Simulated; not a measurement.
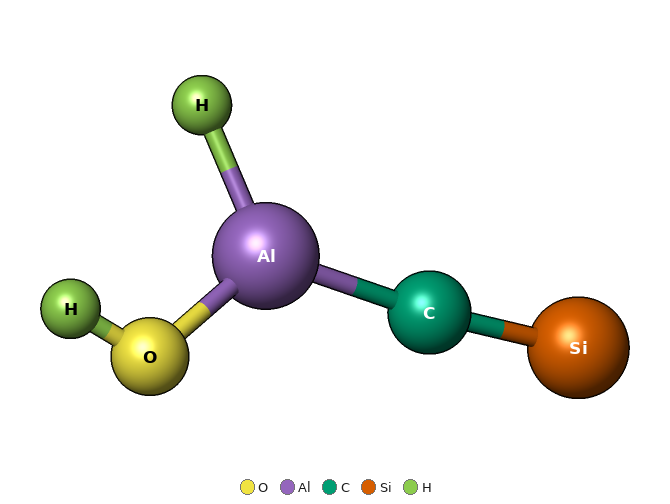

The species has charge −1 and is a spin singlet. The computed structure is the end point of a PBE0-D4/def2-TZVPD optimisation. No frequency run is at hand to confirm it as a minimum. Level of theory: RKS PBE0-D4/def2-TZVPPD.

Computed properties:

The species is CH2AlOSi(-).
- HOMO energy (Kohn–Sham orbital): −1.20 eV

Time and hardware: the PBE0-D4/def2-TZVPPD run behind this (6 atoms in its input) took 3.8 s of wall time on 2 threads of Arm Neoverse V2. The host was shared with other jobs. The program was a development build.
